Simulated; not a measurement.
# Molecular dynamics, with input and output: ZrNH₅O₂F₂ (part 1 of 3)

The run: molecular dynamics of ZrNH₅O₂F₂. Method and program: RHF/def2-SVP.

It belongs to a series of runs on one base structure; here: dynamics from the highest image of the converged band. Figures and captions count atoms from 1; the log counts them from 0 in places.

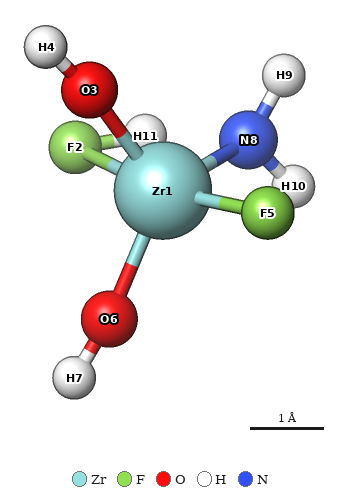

*The input geometry (ball-and-stick view, seen at a tilt; atoms are numbered from 1 in the order of the input). Sticks mark near contacts.*

Bond lengths as drawn: F–H 1.00 Å, F–Zr 1.92 to 2.41 Å, H–N 1.01 Å, H–O 0.94 Å, N–Zr 2.19 Å and O–Zr 1.92 Å.

### Input file
```yaml
crystal:
  periodic: [false, false, false]
  atoms:
    - { symbol: Zr, position_ang: [0.398897, 0.216295, -0.21588] }
    - { symbol: F, position_ang: [1.034558, -0.254914, 2.059232] }
    - { symbol: O, position_ang: [2.007221, -0.689906, -0.743036] }
    - { symbol: H, position_ang: [2.732645, -1.248929, -0.953296] }
    - { symbol: F, position_ang: [-0.065743, 1.173199, -1.819003] }
    - { symbol: O, position_ang: [-1.205966, -0.776677, 0.136496] }
    - { symbol: H, position_ang: [-1.908746, -1.374054, 0.315921] }
    - { symbol: "N", position_ang: [0.717501, 1.919912, 1.116983] }
    - { symbol: H, position_ang: [1.495303, 2.542496, 0.961336] }
    - { symbol: H, position_ang: [-0.061464, 2.500368, 1.387327] }
    - { symbol: H, position_ang: [0.996193, 0.740209, 2.018119] }
basis:
  gaussian: { orbitals: def2-SVP }
hamiltonian:
  xc: hf
md:
  timestep: 0.5
  n_steps: 200
  ensemble: nve
  temperature: 100.0
  initial_velocities: maxwell_boltzmann
  seed: 11338
```

Hardware: 2 threads of AMD EPYC (Zen 5), 32 GiB of memory available, shared host.

Launched with:
```bash
dft run input.yaml --threads 2 --pin off --max-ram 3072MiB --backend cpu --events-out ev --progress --plain --runs-dir out
```

### Log
```
Engine: dft, x86_64-unknown-linux-gnu
Functional definition: HF
  exchange = exact_x
  correlation = 0
1338 factors; integrals over basis functions are off by at most 3.9e-4 eV
mean field evaluation 1: about -12303.2774 eV, gradient 6.7e1 eV
mean field evaluation 2: about -12303.3902 eV, gradient 6.7e1 eV
mean field evaluation 4: about -12311.3710 eV, gradient 3.6e0 eV
mean field evaluation 8: about -12311.4411 eV, gradient 1.2e-1 eV
mean field -12311.44117198 eV, -452.4371180757 hartree, gradient 8.8e-5 eV, S^2 0.000000; 0 other end points of the search recorded, 0 dependent functions left out
the calculation of the forces begins
reference -12311.44117198 eV, -452.4371180757 hartree; 29, 29 occupied and 97, 97 virtual orbitals, 1338 factors
md step     0: t =     0.00 fs  T =   100.0 K  F+E_penalty+E_count = -12311.44117198 eV  E_kin = 0.116334 eV  conserved = -12311.32483798 eV  (36 SCF iters)
these checks for a lower state are left out or cut short: starts, cluster_reference, orbital_swaps, neighbouring_geometries, increment
1338 factors; integrals over basis functions are off by at most 3.9e-4 eV
mean field evaluation 16: about -12311.4391 eV, gradient 1.8e-3 eV
mean field -12311.43917296 eV, -452.4370446130 hartree, gradient 1.1e-5 eV, S^2 0.000000; 0 other end points of the search recorded, 0 dependent functions left out
the calculation of the forces begins
reference -12311.43917296 eV, -452.4370446130 hartree; 29, 29 occupied and 97, 97 virtual orbitals, 1338 factors
md step     1: t =     0.50 fs  T =    98.3 K  F+E_penalty+E_count = -12311.43917296 eV  E_kin = 0.114383 eV  conserved = -12311.32479036 eV  (39 SCF iters)
[... from here on the SCF iterations and repeated set-up lines of each step are left out, up to the last step ...]
md step     2: t =     1.00 fs  T =    94.0 K  F+E_penalty+E_count = -12311.43398219 eV  E_kin = 0.109322 eV  conserved = -12311.32466004 eV  (38 SCF iters)
md step     3: t =     1.50 fs  T =    88.6 K  F+E_penalty+E_count = -12311.42762834 eV  E_kin = 0.103114 eV  conserved = -12311.32451467 eV  (38 SCF iters)
md step     4: t =     2.00 fs  T =    84.2 K  F+E_penalty+E_count = -12311.42236395 eV  E_kin = 0.097934 eV  conserved = -12311.32442963 eV  (38 SCF iters)
md step     5: t =     2.50 fs  T =    81.7 K  F+E_penalty+E_count = -12311.41951269 eV  E_kin = 0.095071 eV  conserved = -12311.32444160 eV  (38 SCF iters)
md step     6: t =     3.00 fs  T =    81.1 K  F+E_penalty+E_count = -12311.41890808 eV  E_kin = 0.094380 eV  conserved = -12311.32452800 eV  (38 SCF iters)
md step     7: t =     3.50 fs  T =    81.3 K  F+E_penalty+E_count = -12311.41923255 eV  E_kin = 0.094606 eV  conserved = -12311.32462668 eV  (39 SCF iters)
md step     8: t =     4.00 fs  T =    81.0 K  F+E_penalty+E_count = -12311.41896330 eV  E_kin = 0.094285 eV  conserved = -12311.32467822 eV  (38 SCF iters)
md step     9: t =     4.50 fs  T =    79.6 K  F+E_penalty+E_count = -12311.41728651 eV  E_kin = 0.092627 eV  conserved = -12311.32465982 eV  (38 SCF iters)
md step    10: t =     5.00 fs  T =    77.2 K  F+E_penalty+E_count = -12311.41445566 eV  E_kin = 0.089863 eV  conserved = -12311.32459275 eV  (39 SCF iters)
md step    11: t =     5.50 fs  T =    74.7 K  F+E_penalty+E_count = -12311.41147018 eV  E_kin = 0.086945 eV  conserved = -12311.32452480 eV  (38 SCF iters)
md step    12: t =     6.00 fs  T =    72.9 K  F+E_penalty+E_count = -12311.40934074 eV  E_kin = 0.084840 eV  conserved = -12311.32450074 eV  (38 SCF iters)
md step    13: t =     6.50 fs  T =    72.1 K  F+E_penalty+E_count = -12311.40839991 eV  E_kin = 0.083863 eV  conserved = -12311.32453671 eV  (39 SCF iters)
md step    14: t =     7.00 fs  T =    71.7 K  F+E_penalty+E_count = -12311.40805673 eV  E_kin = 0.083445 eV  conserved = -12311.32461133 eV  (39 SCF iters)
md step    15: t =     7.50 fs  T =    70.9 K  F+E_penalty+E_count = -12311.40713224 eV  E_kin = 0.082454 eV  conserved = -12311.32467793 eV  (38 SCF iters)
md step    16: t =     8.00 fs  T =    68.7 K  F+E_penalty+E_count = -12311.40458210 eV  E_kin = 0.079890 eV  conserved = -12311.32469207 eV  (39 SCF iters)
md step    17: t =     8.50 fs  T =    64.9 K  F+E_penalty+E_count = -12311.40017944 eV  E_kin = 0.075540 eV  conserved = -12311.32463924 eV  (39 SCF iters)
md step    18: t =     9.00 fs  T =    60.3 K  F+E_penalty+E_count = -12311.39473207 eV  E_kin = 0.070186 eV  conserved = -12311.32454583 eV  (61 SCF iters)
md step    19: t =     9.50 fs  T =    56.1 K  F+E_penalty+E_count = -12311.38967318 eV  E_kin = 0.065210 eV  conserved = -12311.32446347 eV  (38 SCF iters)
md step    20: t =    10.00 fs  T =    53.2 K  F+E_penalty+E_count = -12311.38627008 eV  E_kin = 0.061835 eV  conserved = -12311.32443523 eV  (39 SCF iters)
md step    21: t =    10.50 fs  T =    52.0 K  F+E_penalty+E_count = -12311.38496370 eV  E_kin = 0.060495 eV  conserved = -12311.32446827 eV  (39 SCF iters)
md step    22: t =    11.00 fs  T =    52.2 K  F+E_penalty+E_count = -12311.38525235 eV  E_kin = 0.060719 eV  conserved = -12311.32453323 eV  (38 SCF iters)
md step    23: t =    11.50 fs  T =    52.9 K  F+E_penalty+E_count = -12311.38613459 eV  E_kin = 0.061548 eV  conserved = -12311.32458704 eV  (38 SCF iters)
md step    24: t =    12.00 fs  T =    53.4 K  F+E_penalty+E_count = -12311.38676655 eV  E_kin = 0.062165 eV  conserved = -12311.32460130 eV  (38 SCF iters)
md step    25: t =    12.50 fs  T =    53.6 K  F+E_penalty+E_count = -12311.38691122 eV  E_kin = 0.062336 eV  conserved = -12311.32457489 eV  (38 SCF iters)
md step    26: t =    13.00 fs  T =    53.7 K  F+E_penalty+E_count = -12311.38695908 eV  E_kin = 0.062427 eV  conserved = -12311.32453172 eV  (38 SCF iters)
md step    27: t =    13.50 fs  T =    54.2 K  F+E_penalty+E_count = -12311.38756193 eV  E_kin = 0.063058 eV  conserved = -12311.32450424 eV  (39 SCF iters)
md step    28: t =    14.00 fs  T =    55.5 K  F+E_penalty+E_count = -12311.38913327 eV  E_kin = 0.064620 eV  conserved = -12311.32451341 eV  (39 SCF iters)
md step    29: t =    14.50 fs  T =    57.6 K  F+E_penalty+E_count = -12311.39152764 eV  E_kin = 0.066972 eV  conserved = -12311.32455543 eV  (38 SCF iters)
md step    30: t =    15.00 fs  T =    59.7 K  F+E_penalty+E_count = -12311.39410129 eV  E_kin = 0.069498 eV  conserved = -12311.32460373 eV  (38 SCF iters)
md step    31: t =    15.50 fs  T =    61.5 K  F+E_penalty+E_count = -12311.39612221 eV  E_kin = 0.071497 eV  conserved = -12311.32462542 eV  (38 SCF iters)
md step    32: t =    16.00 fs  T =    62.5 K  F+E_penalty+E_count = -12311.39726950 eV  E_kin = 0.072665 eV  conserved = -12311.32460410 eV  (39 SCF iters)
md step    33: t =    16.50 fs  T =    63.0 K  F+E_penalty+E_count = -12311.39787789 eV  E_kin = 0.073325 eV  conserved = -12311.32455316 eV  (39 SCF iters)
md step    34: t =    17.00 fs  T =    63.8 K  F+E_penalty+E_count = -12311.39872952 eV  E_kin = 0.074221 eV  conserved = -12311.32450814 eV  (38 SCF iters)
md step    35: t =    17.50 fs  T =    65.3 K  F+E_penalty+E_count = -12311.40051400 eV  E_kin = 0.076014 eV  conserved = -12311.32450042 eV  (38 SCF iters)
md step    36: t =    18.00 fs  T =    67.8 K  F+E_penalty+E_count = -12311.40335598 eV  E_kin = 0.078824 eV  conserved = -12311.32453190 eV  (38 SCF iters)
md step    37: t =    18.50 fs  T =    70.7 K  F+E_penalty+E_count = -12311.40678607 eV  E_kin = 0.082213 eV  conserved = -12311.32457317 eV  (39 SCF iters)
md step    38: t =    19.00 fs  T =    73.6 K  F+E_penalty+E_count = -12311.41018012 eV  E_kin = 0.085592 eV  conserved = -12311.32458778 eV  (38 SCF iters)
md step    39: t =    19.50 fs  T =    76.3 K  F+E_penalty+E_count = -12311.41331214 eV  E_kin = 0.088753 eV  conserved = -12311.32455953 eV  (39 SCF iters)
md step    40: t =    20.00 fs  T =    79.2 K  F+E_penalty+E_count = -12311.41660743 eV  E_kin = 0.092105 eV  conserved = -12311.32450206 eV  (39 SCF iters)
md step    41: t =    20.50 fs  T =    82.9 K  F+E_penalty+E_count = -12311.42094246 eV  E_kin = 0.096495 eV  conserved = -12311.32444706 eV  (38 SCF iters)
md step    42: t =    21.00 fs  T =    88.3 K  F+E_penalty+E_count = -12311.42715986 eV  E_kin = 0.102736 eV  conserved = -12311.32442343 eV  (39 SCF iters)
md step    43: t =    21.50 fs  T =    95.6 K  F+E_penalty+E_count = -12311.43561857 eV  E_kin = 0.111178 eV  conserved = -12311.32444051 eV  (39 SCF iters)
md step    44: t =    22.00 fs  T =   104.5 K  F+E_penalty+E_count = -12311.44604988 eV  E_kin = 0.121569 eV  conserved = -12311.32448130 eV  (40 SCF iters)
md step    45: t =    22.50 fs  T =   114.6 K  F+E_penalty+E_count = -12311.45782218 eV  E_kin = 0.133312 eV  conserved = -12311.32450987 eV  (40 SCF iters)
md step    46: t =    23.00 fs  T =   125.5 K  F+E_penalty+E_count = -12311.47050289 eV  E_kin = 0.146013 eV  conserved = -12311.32448948 eV  (39 SCF iters)
md step    47: t =    23.50 fs  T =   137.6 K  F+E_penalty+E_count = -12311.48443089 eV  E_kin = 0.160026 eV  conserved = -12311.32440521 eV  (40 SCF iters)
md step    48: t =    24.00 fs  T =   151.9 K  F+E_penalty+E_count = -12311.50094798 eV  E_kin = 0.176668 eV  conserved = -12311.32428031 eV  (39 SCF iters)
md step    49: t =    24.50 fs  T =   170.1 K  F+E_penalty+E_count = -12311.52204642 eV  E_kin = 0.197872 eV  conserved = -12311.32417459 eV  (39 SCF iters)
md step    50: t =    25.00 fs  T =   193.7 K  F+E_penalty+E_count = -12311.54946788 eV  E_kin = 0.225304 eV  conserved = -12311.32416339 eV  (63 SCF iters)
md step    51: t =    25.50 fs  T =   222.9 K  F+E_penalty+E_count = -12311.58359585 eV  E_kin = 0.259288 eV  conserved = -12311.32430770 eV  (39 SCF iters)
md step    52: t =    26.00 fs  T =   256.1 K  F+E_penalty+E_count = -12311.62260068 eV  E_kin = 0.297964 eV  conserved = -12311.32463637 eV  (40 SCF iters)
md step    53: t =    26.50 fs  T =   289.7 K  F+E_penalty+E_count = -12311.66211350 eV  E_kin = 0.336971 eV  conserved = -12311.32514254 eV  (40 SCF iters)
md step    54: t =    27.00 fs  T =   317.8 K  F+E_penalty+E_count = -12311.69549768 eV  E_kin = 0.369732 eV  conserved = -12311.32576551 eV  (38 SCF iters)
md step    55: t =    27.50 fs  T =   334.1 K  F+E_penalty+E_count = -12311.71497803 eV  E_kin = 0.388649 eV  conserved = -12311.32632888 eV  (38 SCF iters)
md step    56: t =    28.00 fs  T =   333.4 K  F+E_penalty+E_count = -12311.71440940 eV  E_kin = 0.387914 eV  conserved = -12311.32649570 eV  (39 SCF iters)
md step    57: t =    28.50 fs  T =   316.5 K  F+E_penalty+E_count = -12311.69411309 eV  E_kin = 0.368210 eV  conserved = -12311.32590330 eV  (38 SCF iters)
md step    58: t =    29.00 fs  T =   293.0 K  F+E_penalty+E_count = -12311.66550584 eV  E_kin = 0.340907 eV  conserved = -12311.32459926 eV  (40 SCF iters)
md step    59: t =    29.50 fs  T =   280.2 K  F+E_penalty+E_count = -12311.64940384 eV  E_kin = 0.326008 eV  conserved = -12311.32339571 eV  (40 SCF iters)
md step    60: t =    30.00 fs  T =   292.7 K  F+E_penalty+E_count = -12311.66384227 eV  E_kin = 0.340487 eV  conserved = -12311.32335567 eV  (40 SCF iters)
md step    61: t =    30.50 fs  T =   330.6 K  F+E_penalty+E_count = -12311.70922499 eV  E_kin = 0.384600 eV  conserved = -12311.32462480 eV  (40 SCF iters)
md step    62: t =    31.00 fs  T =   378.5 K  F+E_penalty+E_count = -12311.76656038 eV  E_kin = 0.440363 eV  conserved = -12311.32619710 eV  (40 SCF iters)
md step    63: t =    31.50 fs  T =   416.7 K  F+E_penalty+E_count = -12311.81177473 eV  E_kin = 0.484768 eV  conserved = -12311.32700657 eV  (39 SCF iters)
md step    64: t =    32.00 fs  T =   433.8 K  F+E_penalty+E_count = -12311.83142828 eV  E_kin = 0.504635 eV  conserved = -12311.32679334 eV  (40 SCF iters)
md step    65: t =    32.50 fs  T =   431.0 K  F+E_penalty+E_count = -12311.82735870 eV  E_kin = 0.501409 eV  conserved = -12311.32594924 eV  (40 SCF iters)
md step    66: t =    33.00 fs  T =   418.2 K  F+E_penalty+E_count = -12311.81152009 eV  E_kin = 0.486538 eV  conserved = -12311.32498178 eV  (40 SCF iters)
md step    67: t =    33.50 fs  T =   407.7 K  F+E_penalty+E_count = -12311.79845147 eV  E_kin = 0.474241 eV  conserved = -12311.32421024 eV  (40 SCF iters)
md step    68: t =    34.00 fs  T =   409.5 K  F+E_penalty+E_count = -12311.80015220 eV  E_kin = 0.476408 eV  conserved = -12311.32374374 eV  (40 SCF iters)
md step    69: t =    34.50 fs  T =   430.2 K  F+E_penalty+E_count = -12311.82405044 eV  E_kin = 0.500467 eV  conserved = -12311.32358356 eV  (40 SCF iters)
md step    70: t =    35.00 fs  T =   471.9 K  F+E_penalty+E_count = -12311.87272913 eV  E_kin = 0.549007 eV  conserved = -12311.32372255 eV  (40 SCF iters)
md step    71: t =    35.50 fs  T =   532.7 K  F+E_penalty+E_count = -12311.94394383 eV  E_kin = 0.619752 eV  conserved = -12311.32419180 eV  (39 SCF iters)
md step    72: t =    36.00 fs  T =   606.2 K  F+E_penalty+E_count = -12312.03024464 eV  E_kin = 0.705211 eV  conserved = -12311.32503365 eV  (40 SCF iters)
md step    73: t =    36.50 fs  T =   681.2 K  F+E_penalty+E_count = -12312.11862545 eV  E_kin = 0.792425 eV  conserved = -12311.32619999 eV  (39 SCF iters)
md step    74: t =    37.00 fs  T =   743.0 K  F+E_penalty+E_count = -12312.19176350 eV  E_kin = 0.864371 eV  conserved = -12311.32739228 eV  (39 SCF iters)
md step    75: t =    37.50 fs  T =   778.0 K  F+E_penalty+E_count = -12312.23310259 eV  E_kin = 0.905136 eV  conserved = -12311.32796645 eV  (39 SCF iters)
md step    76: t =    38.00 fs  T =   781.8 K  F+E_penalty+E_count = -12312.23667599 eV  E_kin = 0.909477 eV  conserved = -12311.32719911 eV  (39 SCF iters)
md step    77: t =    38.50 fs  T =   766.6 K  F+E_penalty+E_count = -12312.21697213 eV  E_kin = 0.891850 eV  conserved = -12311.32512195 eV  (40 SCF iters)
md step    78: t =    39.00 fs  T =   759.6 K  F+E_penalty+E_count = -12312.20679689 eV  E_kin = 0.883626 eV  conserved = -12311.32317041 eV  (39 SCF iters)
md step    79: t =    39.50 fs  T =   784.3 K  F+E_penalty+E_count = -12312.23553458 eV  E_kin = 0.912415 eV  conserved = -12311.32311926 eV  (39 SCF iters)
md step    80: t =    40.00 fs  T =   841.6 K  F+E_penalty+E_count = -12312.30400489 eV  E_kin = 0.979027 eV  conserved = -12311.32497788 eV  (39 SCF iters)
md step    81: t =    40.50 fs  T =   908.8 K  F+E_penalty+E_count = -12312.38428019 eV  E_kin = 1.057266 eV  conserved = -12311.32701372 eV  (39 SCF iters)
md step    82: t =    41.00 fs  T =   959.6 K  F+E_penalty+E_count = -12312.44422121 eV  E_kin = 1.116388 eV  conserved = -12311.32783286 eV  (65 SCF iters)
md step    83: t =    41.50 fs  T =   981.1 K  F+E_penalty+E_count = -12312.46869085 eV  E_kin = 1.141312 eV  conserved = -12311.32737866 eV  (39 SCF iters)
md step    84: t =    42.00 fs  T =   976.3 K  F+E_penalty+E_count = -12312.46208888 eV  E_kin = 1.135798 eV  conserved = -12311.32629086 eV  (39 SCF iters)
md step    85: t =    42.50 fs  T =   958.1 K  F+E_penalty+E_count = -12312.43968184 eV  E_kin = 1.114540 eV  conserved = -12311.32514177 eV  (39 SCF iters)
md step    86: t =    43.00 fs  T =   940.9 K  F+E_penalty+E_count = -12312.41879496 eV  E_kin = 1.094571 eV  conserved = -12311.32422367 eV  (39 SCF iters)
md step    87: t =    43.50 fs  T =   937.1 K  F+E_penalty+E_count = -12312.41377242 eV  E_kin = 1.090122 eV  conserved = -12311.32365040 eV  (40 SCF iters)
md step    88: t =    44.00 fs  T =   954.3 K  F+E_penalty+E_count = -12312.43370194 eV  E_kin = 1.110214 eV  conserved = -12311.32348755 eV  (39 SCF iters)
md step    89: t =    44.50 fs  T =   994.8 K  F+E_penalty+E_count = -12312.48112513 eV  E_kin = 1.157319 eV  conserved = -12311.32380564 eV  (39 SCF iters)
```

Cost: the run behind this (11 atoms in its input) took 3.4 min (wall time) on 2 threads of AMD EPYC 9R45 (Zen 5). The machine was shared, so the time is rough. The program was a development build.
